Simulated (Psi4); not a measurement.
# C3H8S (1-propanethiol): B3LYP/6-31G(d) (spherical functions)

What is the vertical singlet–triplet gap of C3H8S (1-propanethiol) at B3LYP/6-31G* (spherical functions)? 

Program for the calculation: Psi4 1.11.

## (1) The molecule

C3H8S has 12 atoms, charge 0, and is taken as a singlet. As SMILES, `CCCS`. The shape is that of a PBE0-D4/def2-TZVP optimisation.

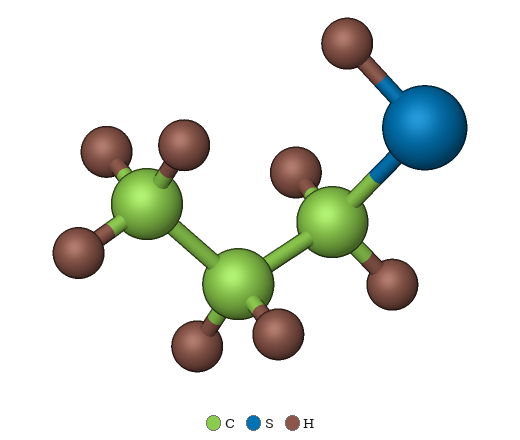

The structure, seen from a chosen angle (carbon green, sulfur blue, hydrogen brown).

## (2) Energy and gradient at B3LYP/6-31G(d) (spherical functions)

The input, calc.in:

```
memory 1600 mb

molecule system {
  0 1
  C     -1.283300    -0.379200    -0.272800
  C      0.045200    -0.724800     0.373600
  C      1.180600     0.206600    -0.015700
  S      1.010700     1.918500     0.559900
  H     -1.199600    -0.359800    -1.363700
  H     -1.640700     0.599300     0.056300
  H     -2.049500    -1.112000    -0.012100
  H      0.337600    -1.742000     0.086700
  H     -0.058900    -0.723300     1.462800
  H      2.117600    -0.129200     0.434600
  H      1.332400     0.212800    -1.097800
  H      0.025600     2.287900    -0.272500
  units angstrom
  symmetry c1
}

set {
  basis                6-31G*
  puream               true
  e_convergence        1e-09
  d_convergence        1e-08
  scf_type             pk
  dft_radial_points    99
  dft_spherical_points 590
}

e, wfn = gradient("b3lyp", return_wfn=True)
oeprop(wfn, "QUADRUPOLE", "MULLIKEN_CHARGES", "LOWDIN_CHARGES", title="B3LYP")
```

Run with:

```sh
$ psi4 -n 1 calc.in calc.out
```

calc.out:

```text
Psi4 1.11 release

gradient() will perform analytic gradient computation.

   => Loading Basis Set <=

    Name: 6-31G*
    Role: ORBITAL
    Keyword: BASIS

         ---------------------------------------------------------
                                   SCF
                              RKS Reference
                        1 Threads,   1525 MiB Core
         ---------------------------------------------------------

  ==> Geometry <==

    Molecular point group: c1
    Full point group: C1

    Geometry (in Angstrom), charge = 0, multiplicity = 1:

       Center              X                  Y                   Z               Mass
    ------------   -----------------  -----------------  -----------------  -----------------
         C           -1.684166952375    -1.031478181588    -0.512311004418    12.000000000000
         C           -0.355666952375    -1.377078181588     0.134088995582    12.000000000000
         C            0.779733047625    -0.445678181588    -0.255211004418    12.000000000000
[... 8 lines of this table left out ...]
         H           -0.375266952375     1.635621818412    -0.512011004418     1.007825032230

  Running in c1 symmetry.

[... 81 lines left out ...]
    Weights Tolerance      =       1.00E-15
[... 50 lines left out ...]
   @RKS iter   1:  -517.00709720058762   -1.93521e-01   9.85006e-03 ADIIS/DIIS
[... 2 lines left out ...]
   @RKS iter   4:  -517.32058045781662   -2.67131e-03   4.28653e-04 ADIIS/DIIS
[... 2 lines left out ...]
   @RKS iter   7:  -517.32117368129684   -1.21699e-06   4.83883e-06 DIIS
[... 2 lines left out ...]
   @RKS iter  10:  -517.32117375722555   -2.64890e-10   4.24450e-08 DIIS
[... 30 lines left out ...]
    Final Occupation by Irrep:
[... 10 lines left out ...]
    One-Electron Energy =               -1040.7018641611291514
[... 2 lines left out ...]
    Empirical Dispersion Energy =           0.0000000000000000
[... 16 lines left out ...]
 Dipole X            :          3.8213190           -4.0548080           -0.2334890
[... 98 lines left out ...]
    Weights Tolerance      =       1.00E-15
[... 22 lines left out ...]
 L = 1.  Multiply by 2.5417464519 to convert [e a0] to [Debye]
 Dipole X            :          3.8213190           -4.0548080           -0.2334890
 Dipole Y            :          5.2211023           -5.7643896           -0.5432873
 Dipole Z            :          2.0593492           -2.4493915           -0.3900423
 Magnitude           :                                                    0.7083864

 L = 2.  Multiply by 1.3450342976 to convert [e a0^2] to [Debye ang]
 Quadrupole XX       :       -183.6611246          158.1291619          -25.5319627
 Quadrupole XY       :       -102.2624362          100.3536890           -1.9087472
 Quadrupole XZ       :        -32.2218178           32.5250074            0.3031896
[... 5 lines of this table left out ...]
 Traceless ZZ        :        100.1177743         -100.1661802           -0.0484058

 ------------------------------------------------------------------------------------
  Mulliken Charges: (a.u.)
   Center  Symbol    Alpha    Beta     Spin     Total
       1     C     3.22386  3.22386  0.00000 -0.44771
       2     C     3.11589  3.11589  0.00000 -0.23179
       3     C     3.20653  3.20653  0.00000 -0.41305
[... 8 lines of this table left out ...]
      12     H     0.45265  0.45265  0.00000  0.09470

   Total alpha = 21.00000, Total beta = 21.00000, Total charge =  0.00000

  Lowdin Charges: (a.u.)
   Center  Symbol    Alpha    Beta     Spin     Total
       1     C     3.18442  3.18442  0.00000 -0.36885
       2     C     3.12159  3.12159  0.00000 -0.24318
       3     C     3.16775  3.16775  0.00000 -0.33550
[... 8 lines of this table left out ...]
      12     H     0.45208  0.45208  0.00000  0.09583

  Total alpha = 21.00000, Total beta = 21.00000, Total charge =  0.00000

    Psi4 run time: 0:00:34.47
```

It took 36 s on 1 thread of Intel Xeon Platinum 8259CL at 2.50GHz (Skylake/Cascade Lake), shared host; peak memory 0.96 GiB.

## (3) The triplet

The input, calc.in:

```
memory 1600 MB

molecule molecule1 {
  0 3
  C
  C 1 1.517295
  C 2 1.519274 1 113.92492
  S 3 1.814052 2 115.29223 1 66.08452
  H 1 1.094278 2 111.20911 3 56.51185
  H 1 1.092476 5 108.02647 2 122.3277
  H 1 1.091798 6 107.43644 5 -115.90516
  H 2 1.096588 1 109.46865 7 55.91889
  H 2 1.094164 8 106.68341 3 -116.83234
  H 3 1.092475 2 110.29894 9 60.16983
  H 3 1.092713 10 106.90431 2 -120.98099
  H 4 1.341554 3 97.57029 10 167.2336
  units angstrom
  symmetry c1
  no_reorient
  no_com
}

set {
  reference            uks
  puream               true
  e_convergence        1e-09
  d_convergence        1e-08
  scf_type             pk
  dft_radial_points    99
  dft_spherical_points 590
  maxiter              200
}

E, wfn = gradient("b3lyp/6-31G*", return_wfn=True)
oeprop(wfn, "MULLIKEN_CHARGES", "LOWDIN_CHARGES", "QUADRUPOLE", title="B3LYP")
```

Run with:

```sh
$ psi4 -n 1 calc.in calc.out
```

calc.out:

```text
Psi4 1.11 release

gradient() will perform analytic gradient computation.

   => Loading Basis Set <=

    Name: 6-31G*
    Role: ORBITAL
    Keyword: BASIS

         ---------------------------------------------------------
                                   SCF
                              UKS Reference
                        1 Threads,   1525 MiB Core
         ---------------------------------------------------------

  ==> Geometry <==

    Molecular point group: c1
    Full point group: C1

    Geometry (in Angstrom), charge = 0, multiplicity = 3:

       Center              X                  Y                   Z               Mass
    ------------   -----------------  -----------------  -----------------  -----------------
         C           -0.635018849843     1.278299310182    -1.457919838500    12.000000000000
         C           -0.635018849843     1.278299310182     0.059375161500    12.000000000000
         C           -0.635018849843    -0.110435109726     0.675500309533    12.000000000000
[... 8 lines of this table left out ...]
         H            0.658399910418    -1.341538090572    -0.919251882105     1.007825032230

  Running in c1 symmetry.

[... 129 lines left out ...]
                        Total Energy        Delta E     RMS |[F,P]|
[... 4 lines left out ...]
   @UKS iter   3:  -517.08745460231967   -1.11655e+00   2.79792e-03 DIIS/ADIIS
[... 3 lines left out ...]
   @UKS iter   7:  -517.11977782571921   -1.29332e-04   5.94796e-05 DIIS
[... 3 lines left out ...]
   @UKS iter  11:  -517.11987836594938   -2.42543e-07   1.25002e-06 DIIS
[... 3 lines left out ...]
   @UKS iter  15:  -517.11987837677793   -1.24828e-10   2.11589e-08 DIIS
[... 11 lines left out ...]
   @S^2 Expected:                2.000000000E+00
[... 44 lines left out ...]
    Final Occupation by Irrep:
[... 12 lines left out ...]
    Two-Electron Energy =                 391.7592405515211453
[... 3 lines left out ...]
    Total Energy =                       -517.1198783767835039
[... 122 lines left out ...]
    Weights Tolerance      =       1.00E-15
[... 22 lines left out ...]
 L = 1.  Multiply by 2.5417464519 to convert [e a0] to [Debye]
 Dipole X            :          3.8768062           -4.4174553           -0.5406490
 Dipole Y            :         -4.6608764            5.0390176            0.3781411
 Dipole Z            :          3.1730318           -3.2807890           -0.1077571
 Magnitude           :                                                    0.6685085

 L = 2.  Multiply by 1.3450342976 to convert [e a0^2] to [Debye ang]
 Quadrupole XX       :       -125.0056499           98.3391341          -26.6665157
 Quadrupole XY       :        104.7050983         -103.3976493            1.3074490
 Quadrupole XZ       :        -32.1234429           30.9576494           -1.1657936
[... 5 lines of this table left out ...]
 Traceless ZZ        :         19.0113988          -19.4678471           -0.4564483

 ------------------------------------------------------------------------------------
  Mulliken Charges: (a.u.)
   Center  Symbol    Alpha    Beta     Spin     Total
       1     C     3.21994  3.21598  0.00396 -0.43592
       2     C     3.14681  3.10893  0.03788 -0.25575
       3     C     3.23701  3.16144  0.07556 -0.39845
[... 8 lines of this table left out ...]
      12     H     0.67867  0.39730  0.28137 -0.07597

   Total alpha = 22.00000, Total beta = 20.00000, Total charge = -0.00000

  Lowdin Charges: (a.u.)
   Center  Symbol    Alpha    Beta     Spin     Total
       1     C     3.19127  3.18000  0.01127 -0.37126
       2     C     3.13940  3.09771  0.04169 -0.23710
       3     C     3.31700  3.11902  0.19799 -0.43602
[... 8 lines of this table left out ...]
      12     H     0.65343  0.41548  0.23795 -0.06890

  Total alpha = 22.00000, Total beta = 20.00000, Total charge = -0.00000

    Psi4 run time: 0:01:07.88
```

Wall time 69 s (1 thread of Intel Xeon Platinum 8259CL at 2.50GHz (Skylake/Cascade Lake), shared host); peak memory 0.95 GiB.

## (4) Outcome

At B3LYP/6-31G* (spherical functions):

| quantity | value |
| --- | --- |
| singlet: total energy | -517.32117 Eh |
| singlet: dipole moment | 1.80 D |
| singlet: HOMO energy | -6.38 eV |
| singlet: LUMO energy | 0.92 eV |
| singlet: HOMO–LUMO gap | 7.30 eV |
| singlet: largest force on an atom | 0.653 eV/Å |
| triplet: total energy | -517.11988 Eh |
| triplet: dipole moment | 1.70 D |
| triplet: HOMO energy (highest over α and β) | -1.20 eV |
| triplet: ⟨S²⟩ | 2.003 |
| triplet: largest force on an atom | 6.060 eV/Å |
| vertical energy of the triplet above the singlet | 5.478 eV |

**Reading.** At this shape the triplet lies 5.48 eV (126 kcal/mol) above the singlet. The largest force (singlet) is 0.65 eV/Å: the shape isn't a stationary point for this species at this level. Mulliken charges (singlet) run from -0.45 on C1 to +0.18 on H10. Mulliken charges (triplet) run from -0.44 on C1 to +0.17 on H10; they depend strongly on the basis.
